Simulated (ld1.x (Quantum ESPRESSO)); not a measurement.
Run report: Ir, pseudopotential generation

Iridium (Ir, Z = 77), core [Kr] 4d10 4f14, reference valence 5s2 5p6 5d7 6s1.5 6p0 (an ion of charge +0.5), valence charge 17. Level asked for: ultrasoft potential, LDA (PZ), scalar-relativistic, made with ld1.x (Quantum ESPRESSO) 7.5.

## The input
```
 &input
   title='Ir', zed=77., rel=1, dft='PZ', iswitch=3,
   config='[Xe] 4f14 5d7 6s1.5 6p0',
   nld=3, rlderiv=2.45, eminld=-10.0, emaxld=5.0, deld=0.04
 /
 &inputp
   pseudotype=3, tm=.true., lloc=-1, rcloc=0.50,
   nlcc=.false.,
   which_augfun='PSQ', rmatch_augfun_nc=.true.,
   file_pseudopw='Ir.UPF', file_wfcaegen='ae.wfc', file_wfcncgen='nc.wfc', file_beta='beta', file_chi='chi', file_wfcusgen='us.wfc'
 /
6
5S  1  0   2.00   0.00  0.40  0.55  0.0
6S  2  0   1.50   0.00  0.40  0.55  0.0
5P  2  1   6.00   0.00  1.90  2.25  0.0
6P  3  1   0.00   0.00  1.90  2.25  0.0
5D  3  2   7.00   0.00  1.65  1.85  0.0
5D  3  2   0.00  -0.10  1.65  1.85  0.0
 &test
   configts(1)='5s2 5p6 5d7 6s1.5 6p0'
 /
```

Launched with:
```bash
ld1.x < Ir.in > Ir.out
```

## Log
```
     Program LD1 v.7.5
     --------------------------- All-electron run ----------------------------

     Ir
     scalar relativistic calculation

     atomic number is 77.00
     dft =PZ   lsd =0 sic =0 latt =0  beta=0.20 tr2=1.0E-14
     Exchange-correlation= PZ
                           (   1   1   0   0   0   0   0)
     mesh =1277 r(mesh) = 100.10249 a.u. xmin = -7.00 dx = 0.01250
     1 Ry =  13.60569312 eV, c = 137.03599908

     n l     nl                  e(Ry)          e(Ha)          e(eV)
     1 0     1S 1( 2.00)     -5591.8124     -2795.9062    -76080.4835
     2 0     2S 1( 2.00)      -978.5330      -489.2665    -13313.6194
     2 1     2P 1( 6.00)      -850.3992      -425.1996    -11570.2705
     3 0     3S 1( 2.00)      -229.0694      -114.5347     -3116.6477
     3 1     3P 1( 6.00)      -191.6116       -95.8058     -2607.0090
     4 0     4S 1( 2.00)       -49.0518       -24.5259      -667.3832
     4 1     4P 1( 6.00)       -36.7634       -18.3817      -500.1910
     3 2     3D 1(10.00)      -150.3302       -75.1651     -2045.3471
     5 0     5S 1( 2.00)        -7.5221        -3.7610      -102.3431
     5 1     5P 1( 6.00)        -4.3350        -2.1675       -58.9802
     4 2     4D 1(10.00)       -21.6756       -10.8378      -294.9120
     4 3     4F 1(14.00)        -4.8938        -2.4469       -66.5833
     5 2     5D 1( 7.00)        -0.8336        -0.4168       -11.3419
     6 0     6S 1( 1.50)        -0.7464        -0.3732       -10.1559
     6 1     6P 1( 0.00)        -0.3128        -0.1564        -4.2556

     final scf error:  3.4E-15 reached in  23 iterations

     Etot =  -35634.696804 Ry,  -17817.348402 Ha, -484834.749251 eV

     Ekin =   39617.786168 Ry,   19808.893084 Ha,  539027.440812 eV
     Encl =  -88429.236730 Ry,  -44214.618365 Ha,-1203141.058042 eV
     Eh   =   13848.566128 Ry,    6924.283064 Ha,  188419.340929 eV
     Exc  =    -671.812371 Ry,    -335.906185 Ha,   -9140.472949 eV

     normalization and overlap integrals

     s(1S/1S) =  1.000000  <r> =   0.0174  <r2> =    0.0004  r(max) =   0.0108
     s(2S/2S) =  1.000000  <r> =   0.0736  <r2> =    0.0064  r(max) =   0.0620
     s(2P/2P) =  1.000000  <r> =   0.0663  <r2> =    0.0054  r(max) =   0.0514
     s(3S/3S) =  1.000000  <r> =   0.1906  <r2> =    0.0415  r(max) =   0.1749
     s(3P/3P) =  1.000000  <r> =   0.1914  <r2> =    0.0425  r(max) =   0.1749
     s(4S/4S) =  1.000000  <r> =   0.4236  <r2> =    0.2025  r(max) =   0.3990
     s(4P/4P) =  1.000000  <r> =   0.4508  <r2> =    0.2311  r(max) =   0.4195
     s(3D/3D) =  1.000000  <r> =   0.1733  <r2> =    0.0352  r(max) =   0.1414
     s(5S/5S) =  1.000000  <r> =   0.9768  <r2> =    1.0712  r(max) =   0.8880
     s(5P/5P) =  1.000000  <r> =   1.1330  <r2> =    1.4540  r(max) =   1.0062
     s(4D/4D) =  1.000000  <r> =   0.4787  <r2> =    0.2651  r(max) =   0.4247
     s(4F/4F) =  1.000000  <r> =   0.5352  <r2> =    0.3511  r(max) =   0.3940
     s(5D/5D) =  1.000000  <r> =   1.6963  <r2> =    3.4387  r(max) =   1.3083
     s(6S/6S) =  1.000000  <r> =   2.7755  <r2> =    8.7475  r(max) =   2.3542
     s(6P/6P) =  1.000000  <r> =   3.8857  <r2> =   17.3686  r(max) =   3.1778

     ------------------------ End of All-electron run ------------------------

     --------------------- Generating US pseudopotential ---------------------

      Generating local potential from pseudized AE potential:
      Matching radius rcloc =   0.5000

      Local pseudo, rcloc= 0.500 Estimated cut-off energy=    97.72 Ry
      Wfc-us  5S rcutus= 0.552  Estimated cut-off energy=   311.19 Ry
      l=   0 integral=    0.000009845 r(ikk)     0.625749328

 %%%%%%%%%%%%%%%%%%%%%%%%%%%%%%%%%%%%%%%%%%%%%%%%%%%%%%%%%%%%%%%%%%%%%%%%%%%%%%
     Error in routine compute_chi (1):
     chi too large beyond r_c
 %%%%%%%%%%%%%%%%%%%%%%%%%%%%%%%%%%%%%%%%%%%%%%%%%%%%%%%%%%%%%%%%%%%%%%%%%%%%%%

     stopping ...
```

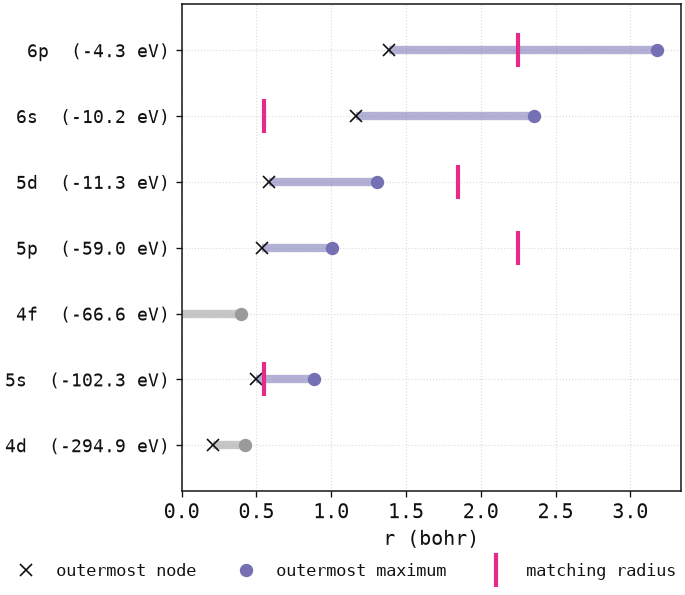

*Outer shells of the all-electron reference atom: each bar runs from the outermost node (or the nucleus) to the outermost maximum of u(r); the tick is the radius chosen for the pseudo-wave. Shells without a tick have no pseudo-wave of their own. Levels, nodes and maxima are from ld1.x, scalar-relativistic.*

- Radii against the shells: 5s: 0.55 bohr, between node and maximum; 5p: 2.25 bohr, outside the maximum; 5d: 1.85 bohr, outside the maximum; 6s: 0.55 bohr, inside the outermost node; 6p: 2.25 bohr, between node and maximum.

## What the run reported

```
quantity                      value
 outcome        ended with an error
hardware  1 CPU thread, shared host
```

## Diagnosis

The generator stopped with the message “compute_chi: chi too large beyond r_c”. In words: the function χ = (ε − T − V_loc)φ does not vanish beyond the cutoff radius.

Run time: the run behind this lasted 0.12 s of wall time on one thread (processor not recorded).
